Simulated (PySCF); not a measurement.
# Spin–spin coupling calculation, with input and output: C$_{3}$H$_{5}$PSSi

System: C$_{3}$H$_{5}$PSSi.
Method: HCTH407/cc-pVDZ indirect spin-spin coupling, non-relativistic, gas phase (PySCF 2.14.0).

The geometry comes from this level: GFN2-xTB. It belongs to a series of runs on one base structure; here: HCTH407/cc-pVDZ; guess huckel; conv 1e-06. Figures and captions count atoms from 1; the log counts them from 0 in places.

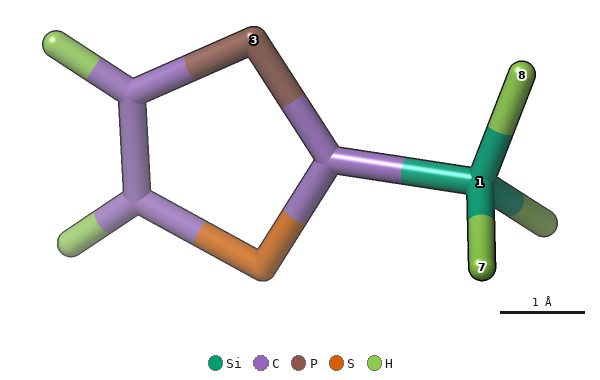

Fig. 1: The input geometry (stick view, seen at a tilt; atoms are numbered from 1 in the order of the input). Bond lengths as drawn: C–C 1.35 Å, C–H 1.08 Å, C–P 1.72 to 1.77 Å, C–S 1.71 to 1.73 Å, C–Si 1.88 Å and H–Si 1.46 to 1.47 Å.

### Input
```
{"job": {"kind": "j", "xc": "HCTH407", "basis": "cc-pVDZ", "scf": {"guess": "huckel", "conv": 1e-06}}, "charge": 0, "multiplicity": 1}
Si    -2.293822    -0.004953     0.073200
C     -0.412624    -0.086957     0.026466
P      0.540045    -1.449459     0.459796
C      2.074618    -0.631988     0.144851
C      2.013715     0.648741    -0.283509
S      0.449592     1.324911    -0.467582
H     -2.697937     0.915778     1.138961
H     -2.768682    -1.361323     0.330017
H     -2.768831     0.505725    -1.214640
H      3.017216    -1.136952     0.287838
H      2.852135     1.279147    -0.521362
```

The first line tells a small driver script what to run in PySCF; the rest is the geometry in Å.

Hardware: 1 CPU thread, shared host.

Launched with:
```bash
OMP_NUM_THREADS=1 python <driver script> task.json out
```

### Log
```
final grid: 96088 points
cycle   1  E = -1140.3407907330  dE =  3.793e+00  |g| = 4.132e+00  |ddm| = 1.197e+01
cycle   2  E = -1115.3907494337  dE =  2.495e+01  |g| = 6.371e+00  |ddm| = 5.481e+01
cycle   3  E = -1135.2902888978  dE = -1.990e+01  |g| = 4.368e+00  |ddm| = 5.364e+01
cycle   4  E = -1144.7314305936  dE = -9.441e+00  |g| = 2.207e+00  |ddm| = 1.284e+01
cycle   5  E = -1145.4134729621  dE = -6.820e-01  |g| = 1.786e+00  |ddm| = 5.814e+00
cycle   6  E = -1146.2840517734  dE = -8.706e-01  |g| = 7.354e-01  |ddm| = 3.601e+00
cycle   7  E = -1146.4063770918  dE = -1.223e-01  |g| = 3.830e-01  |ddm| = 1.850e+00
cycle   8  E = -1146.4428839554  dE = -3.651e-02  |g| = 1.969e-01  |ddm| = 9.908e-01
cycle   9  E = -1146.4560933454  dE = -1.321e-02  |g| = 3.168e-02  |ddm| = 3.913e-01
cycle  10  E = -1146.4562363583  dE = -1.430e-04  |g| = 2.355e-02  |ddm| = 8.464e-02
cycle  11  E = -1146.4564156392  dE = -1.793e-04  |g| = 7.806e-03  |ddm| = 5.376e-02
cycle  12  E = -1146.4564305333  dE = -1.489e-05  |g| = 3.124e-03  |ddm| = 1.828e-02
cycle  13  E = -1146.4564338494  dE = -3.316e-06  |g| = 4.035e-04  |ddm| = 6.926e-03
cycle  14  E = -1146.4564339101  dE = -6.067e-08  |g| = 1.163e-04  |ddm| = 1.156e-03
converged SCF energy = -1146.4564339101

Indirect spin-spin couplings (Hz)
  i      j    bonds     total        FC       PSO       DSO        SD
  0 Si   1 C    1    -84.261   -84.678     1.440    -0.136    -0.887
  0 Si   2 P    2    -30.432   -30.235    -0.050     0.011    -0.158
  0 Si   3 C    3     -6.667    -6.665    -0.008     0.050    -0.044
  0 Si   4 C    3     -3.601    -3.382    -0.146     0.055    -0.128
  0 Si   5 S    2     -7.280    -7.308     0.000    -0.001     0.029
  0 Si   6 H    1   -216.238  -216.254     0.761    -0.217    -0.528
  0 Si   7 H    1   -220.797  -220.758     0.724    -0.219    -0.545
  0 Si   8 H    1   -214.282  -214.272     0.736    -0.220    -0.526
  0 Si   9 H    4     -0.476    -0.569    -0.123     0.245    -0.031
  0 Si  10 H    4     -0.837    -0.909    -0.157     0.255    -0.026
  1 C    2 P    1    -16.539    11.354   -34.836     0.303     6.639
  1 C    3 C    2     -3.492    -3.209    -0.336     0.053         -
  1 C    4 C    2      5.493     6.509    -1.060     0.043         -
  1 C    5 S    1    -18.982   -13.217    -5.826     0.061         -
  1 C    6 H    2     -3.347    -3.318    -0.033     0.004         -
  1 C    7 H    2      0.451     0.556    -0.133     0.028         -
  1 C    8 H    2     -3.072    -3.015    -0.060     0.003         -
  1 C    9 H    3      6.308     6.695     0.050    -0.437         -
  1 C   10 H    3      4.256     4.765    -0.037    -0.472         -
  2 P    3 C    1    -12.210     8.898   -23.783     0.244     2.431
  2 P    4 C    2    -10.504    -8.016    -0.551    -0.010    -1.926
  2 P    5 S    2     -5.792    -0.288    -8.323    -0.011     2.830
  2 P    6 H    3      9.930    10.440    -0.171    -0.311    -0.028
  2 P    7 H    3      6.243     6.787    -0.527     0.175    -0.192
  2 P    8 H    3     12.467    13.047    -0.138    -0.402    -0.041
  2 P    9 H    2     26.259    31.517    -4.829    -0.386    -0.042
  2 P   10 H    3      6.004     7.354    -0.550    -0.716    -0.084
  3 C    4 C    1     77.821    84.176    -6.620     0.266         -
  3 C    5 S    2      0.562     0.947    -0.383    -0.002         -
  3 C    6 H    4     -0.426    -0.249     0.054    -0.230         -
  3 C    7 H    4     -0.166     0.018     0.062    -0.246         -
  3 C    9 H    1    148.600   147.584     0.033     0.983         -
  3 C   10 H    2      1.802     2.945    -0.757    -0.386         -
  4 C    5 S    1    -13.621    -8.319    -5.351     0.050         -
  4 C    6 H    4      0.615     0.779     0.073    -0.236         -
  4 C    7 H    4      0.747     0.968     0.059    -0.281         -
  4 C    8 H    4      0.260     0.433     0.075    -0.248         -
  4 C    9 H    2      5.245     6.436    -0.883    -0.308         -
  4 C   10 H    1    157.057   156.192    -0.170     1.035         -
  5 S    6 H    3      0.285     0.312    -0.025    -0.002         -
  5 S    7 H    3      4.377     4.508    -0.031    -0.100         -
  5 S    8 H    3      0.705     0.712    -0.024     0.017         -
  5 S    9 H    3      2.759     2.962    -0.067    -0.136         -
  5 S   10 H    2      8.095     9.146    -0.985    -0.066         -
  6 H    7 H    2     -3.337    -1.731     0.557    -2.164         -
  6 H    8 H    2     -2.795    -1.359     0.542    -1.978         -
  6 H    9 H    5     -0.366     0.181     0.503    -1.050         -
  6 H   10 H    5     -1.054    -0.539     0.477    -0.993         -
  7 H    8 H    2     -3.794    -2.157     0.556    -2.193         -
  7 H    9 H    5     -0.419     0.095     0.466    -0.980         -
  7 H   10 H    5      0.246     0.906     0.555    -1.215         -
  8 H    9 H    5     -0.175     0.403     0.521    -1.099         -
  8 H   10 H    5     -0.858    -0.344     0.473    -0.986         -
  9 H   10 H    3      3.439     3.574     0.467    -0.602         -
```

### Key numbers

- outcome: converged
- total energy: −1146.456434 hartree
- HOMO: −6.06 eV
- LUMO: −2.29 eV
- dipole moment: 1.31 D
- wall time: 20 s
- peak memory: 0.49 GiB

### Remarks

Settings chosen away from the usual ones: HCTH407/cc-pVDZ; guess huckel; conv 1e-06.

Hardware used: one thread of Arm Neoverse V1. The machine was shared with other jobs.
